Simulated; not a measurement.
## Electronic structure of CH₃ClOZn in real space

```xyz
7

Zn   -0.0405    1.7078    0.1762
O     0.5500   -0.3021   -0.7383
C     0.1538   -1.3536   -0.2982
H     0.6679    2.7754   -0.6669
Cl   -1.2764    0.8615    1.7240
H    -0.5180   -1.3891    0.5737
H     0.4631   -2.3001   -0.7704
```

The product side of a reaction path; geometry: PBE0-D4/def2-TZVP.

Method: RKS PBE0-D4/def2-TZVPP.

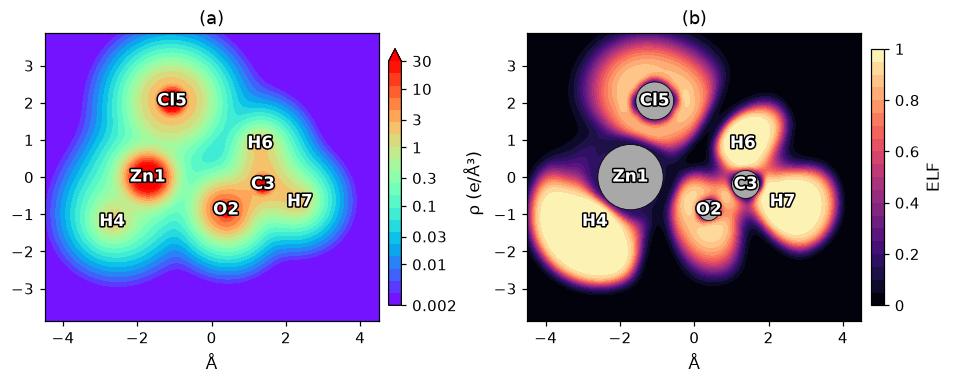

Figure 1. (a) electron density; (b) electron localisation function on the molecular plane. Grey discs cover the atomic cores in the ELF map.

Interpret the plot.

The section cuts through Zn, O, C, H and Cl sites. C–O (1.21 Å): ρ at the midpoint is about 3.4 e/Å³; the ELF peaks at about 0.85 between the atoms (a multiple bond). Zn–Cl (2.15 Å): ρ is about 0.67 e/Å³ halfway; the ELF peaks at about 0.85 in the valence shell of Cl, 0.8 Å from its nucleus, and is about 0.45 at the midpoint. Zn–O (2.29 Å): ρ at the midpoint is about 0.27 e/Å³; the ELF is about 0.10 at the midpoint. C–H (1.10 Å): ρ is about 2.1 e/Å³ halfway; the ELF climbs to about 1 towards the hydrogen, as it does in any bond to H (an ordinary covalent bond to hydrogen). Zn–H (1.53 Å): ρ is about 1.2 e/Å³ halfway; the ELF climbs to about 1 towards the hydrogen. The ELF also peaks beside O2 and Cl5, away from the bonds: lone-pair regions.

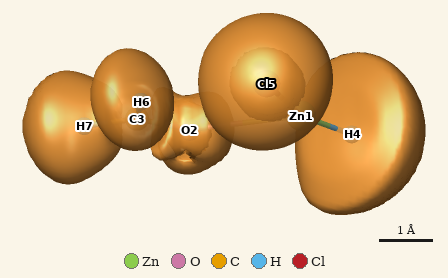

Figure 2. Isosurface of the ELF at 0.75 (orange), seen from one side. Only the valence region is drawn (cores and ρ < 0.01 e/Å³ removed).

Describe the localisation domains.

The surface consists of three regions around hydrogen nuclei, one region on O in which the atom's valence shell and bonds are merged and one region wrapped around Cl (its valence shell).

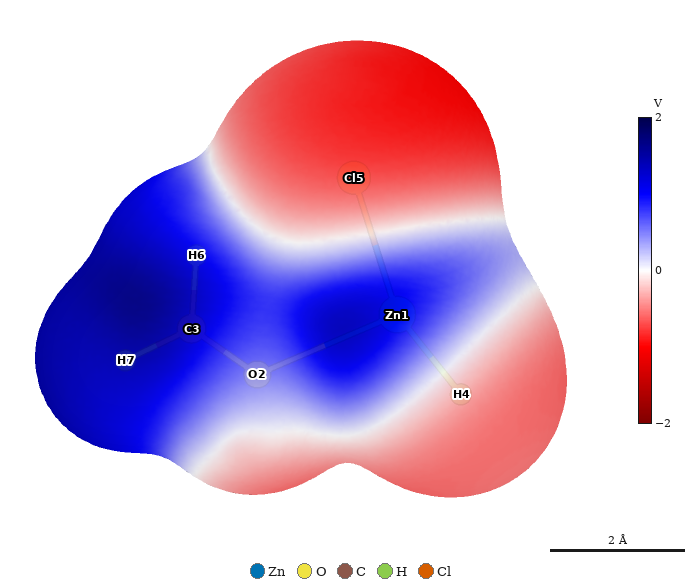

Figure 3. The electrostatic potential painted on the density surface at 0.001 e/bohr³, seen across its widest extent; the colour scale runs from red (negative) to blue (positive).

Which sites attract a positive test charge, and which a negative one?

A positive charge is drawn to the negative regions and a negative charge to the positive ones. The most negative region (about −1.0 V) lies over Cl5, the most positive (about +1.6 V) over the π face of C3.

The PBE0-D4/def2-TZVPP run behind this (7 atoms in its input) took 1.9 s of wall time on 4 threads of Arm Neoverse V2. Command: `dft run in.yaml --threads 4 --pin off --events-out ev --progress --plain --max-ram 9574MiB`. The host was shared, and the program was a development build.
